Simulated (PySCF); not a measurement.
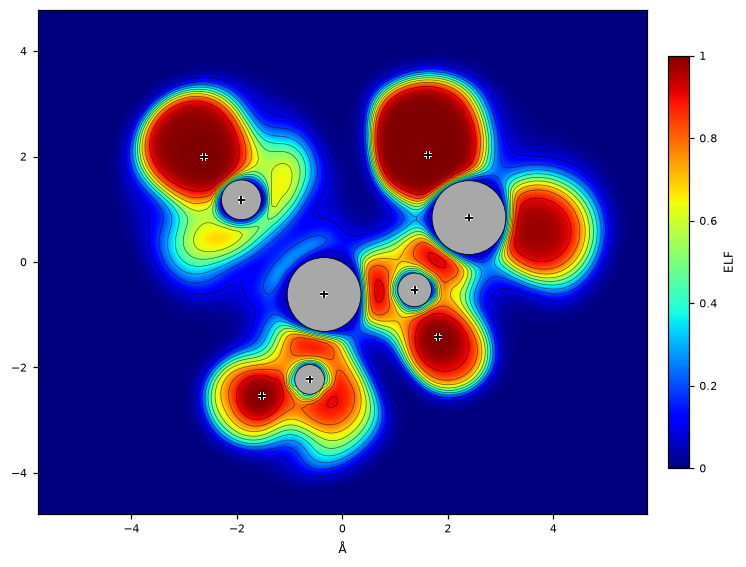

The electron localisation function on a plane through atoms (crosses mark nuclei in the plane; grey discs cover the cores).

These are results of CAM-B3LYP/def2-SVPD, SCF density, gas phase (PySCF 2.14.0), not measurements.

Candidates:
A. C5H9NSSi (SMILES [SiH3]CCc1nccs1)
B. C8H19In (SMILES C[CH2][In]([CH2]C)[CH2]C(C)C)
C. C3H9NOSi2

> Which system is this?

Candidate C: C3H9NOSi2 on the plane of atoms Si2, O1 and H8, which holds O, Si, N, C and H. Si–O (1.63 Å): the ELF peaks at about 0.90 between the atoms (a shared but strongly polarised pair). Si–N (1.72 Å): the ELF peaks at about 0.90 between the atoms, as expected for a polar covalent bond.

Run times: 3 timed runs behind this (TDDFT CAM-B3LYP/def2-SVPD; inputs of 16 to 28 atoms) took 37 s to 1.7 min of wall time each, on 1 to 2 threads of various AMD EPYC processors. The hosts were shared with other jobs.
